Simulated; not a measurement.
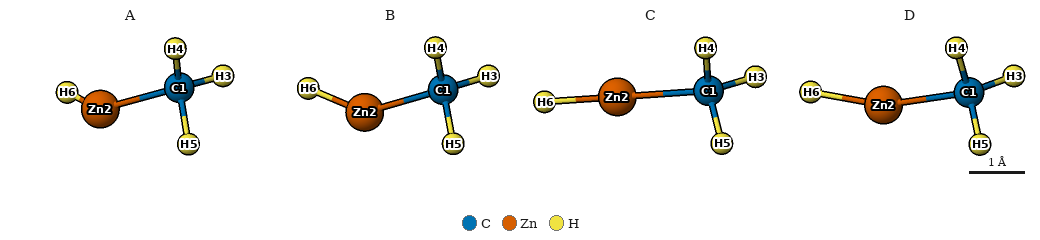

4 geometries from one relaxation of CH4Zn (coarse preliminary run), in shuffled order. A ball-and-stick model, seen at a tilt.

The start comes from a force field.

Theory: RKS PBE-D4/def2-SVP. Set-up: force threshold 0.03 eV/Å; at most 200 steps.

Q: Order the frames from highest to lowest energy.

A: A, B, D, C. They are steps 0, 2, 4, 7, at +2448.5 kJ/mol, +259.8 kJ/mol, +24.5 kJ/mol relative to the last. H6 moves most after the best rigid fit: 0.97 Å. By element the largest moves are H 0.97 Å, Zn 0.25 Å, C 0.22 Å. Among the contacts that change: Zn2–H6 0.695 → 1.552 Å, C1–Zn2 1.778 → 1.944 Å, C1–H3 1.025 → 1.110 Å, C1–H4 1.058 → 1.110 Å. Among the angles between lasting bonds that change: C1–Zn2–H6 136.7° → 180.0°, Zn2–C1–H5 99.2° → 111.5°, Zn2–C1–H4 119.7° → 111.5°. Over 7 geometry steps the energy falls by 2448.5 kJ/mol. Largest force component: 120 eV/Å at the start, 0.0048 eV/Å at the end. The run took 4 s on 4 threads of Arm Neoverse V2, with other jobs on the host.
